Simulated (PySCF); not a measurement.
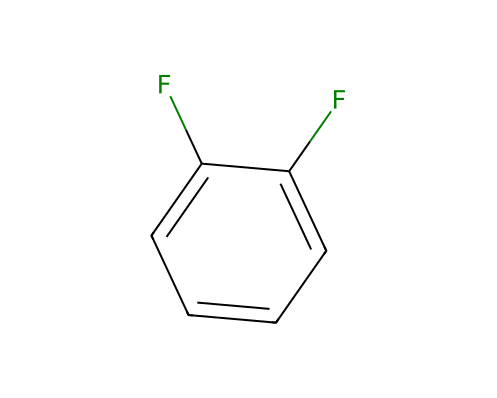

A structural formula.

Transcribe the drawing into SMILES.

Answer. Fc1ccccc1F

Give the formula, hydrogens included.

Answer. C6H4F2.

An optimisation with GFN2-xTB gave a structure of which point group?

Answer. C2v.

More results for the same structure follow; atom numbers are the same in all pictures, views and colours differ. Computed geometry: GFN2-xTB optimisation. No frequency run is at hand to confirm it as a minimum.

Bond orders

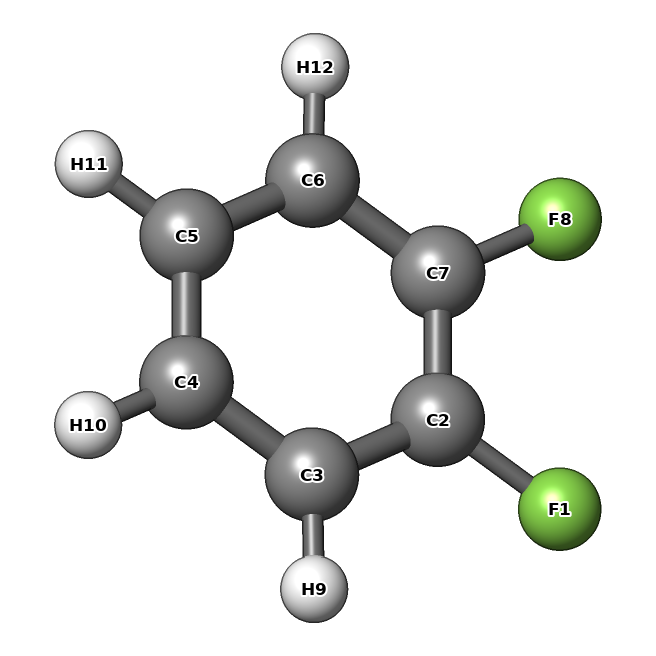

The thickness of each stick grows with its Mayer bond order. No frequency run is at hand to confirm it as a minimum. Method: PBE0/pcSseg-1 (PySCF 2.14.0).

List the Mayer bond orders of C2–C7, C4–C5, C3–C4, C4–H10, C2–C3, C3–H9, F1–C2 (one bond of each equivalent set).

```
  bond  Mayer order  length (Å)
 C2–C7         1.35       1.389
 C4–C5         1.44       1.385
 C3–C4         1.42       1.384
C4–H10         0.96       1.079
 C2–C3         1.43       1.383
 C3–H9         0.94       1.078
 F1–C2         0.91       1.344
```

Electronic properties

No frequency run is at hand to confirm it as a minimum. Method: PBE0/pcSseg-1, gas phase (PySCF 2.14.0).

Predict the main results.

- dipole moment: 2.59 D
- HOMO energy (Kohn–Sham orbital): −7.42 eV
- LUMO energy (Kohn–Sham orbital): −0.67 eV
- HOMO–LUMO gap: 6.75 eV

NMR shielding

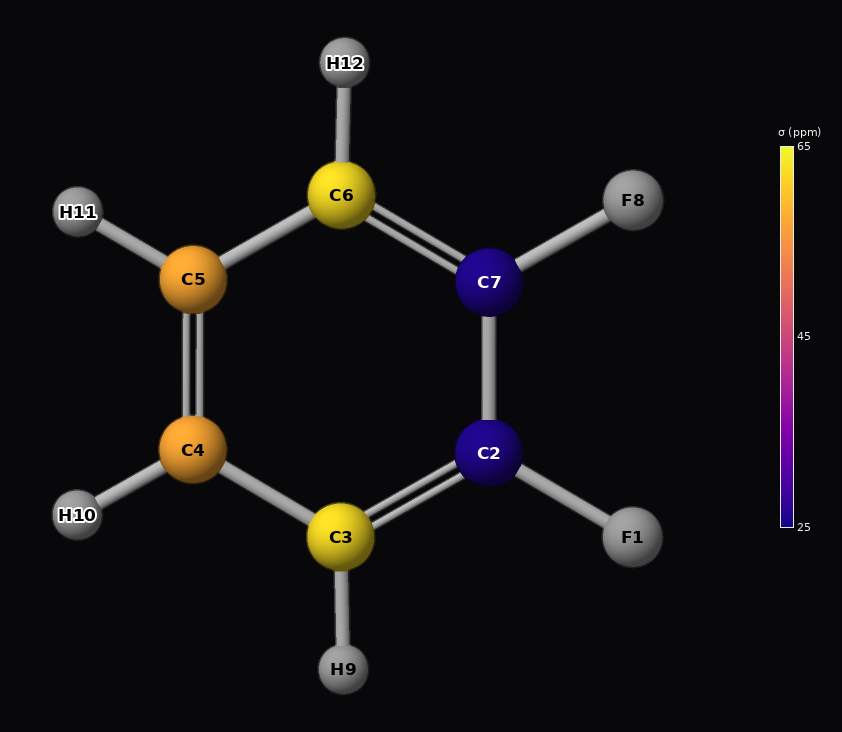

Atoms are coloured by their isotropic NMR shieldings (C only, the others grey). No frequency run is at hand to confirm it as a minimum. Properties computed with GIAO PBE0/pcSseg-1 NMR shielding, non-relativistic, gas phase (PySCF 2.14.0).

List the isotropic NMR shieldings of the C atoms.

| atom | σ (ppm) |
| --- | --- |
| C2 | 26.2 |
| C3 | 62.4 |
| C4 | 57.2 |
| C5 | 57.2 |
| C6 | 62.4 |
| C7 | 26.2 |

Ring current

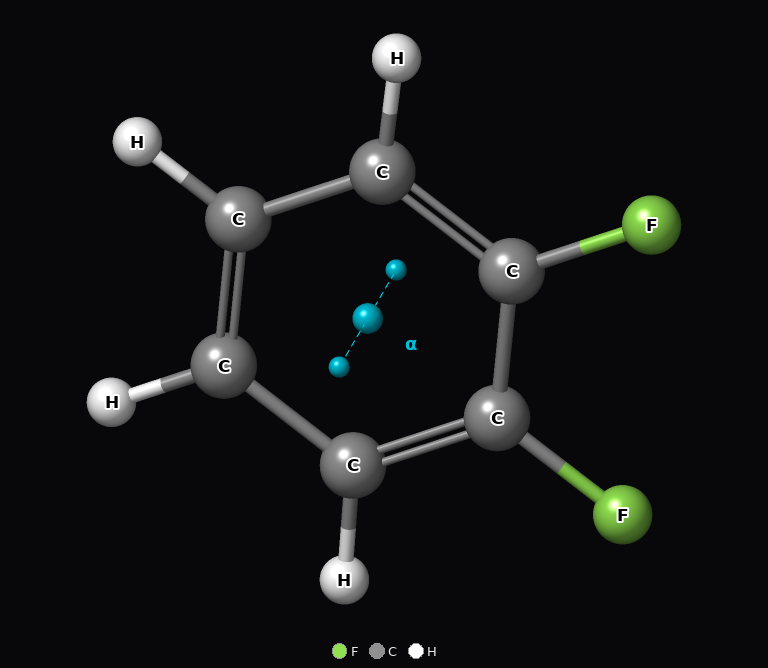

The small points mark where nucleus-independent chemical shifts (NICS) were computed: at the centre of each lettered ring and 1 Å above and below it. No frequency run is at hand to confirm it as a minimum. Method: GIAO PBE0/pcSseg-1 NMR shielding, non-relativistic, gas phase (PySCF 2.14.0).

Give NICS(0), NICS(1) and the out-of-plane component NICS(1)zz for each ring (means of the two sides).

```csv
ring,members,NICS(0),NICS(1),NICS(1)zz
α,C6,−11.9,−11.6,−28.0
```

Values in ppm.

What do the values say about the ring currents?

Answer. Ring α: diatropic, as in an aromatic ring. NICS is one index among several.

Run time: the PBE0/pcSseg-1 NMR shielding run behind this (12 atoms in its input) needed 16 s of wall time on one thread (processor not recorded).
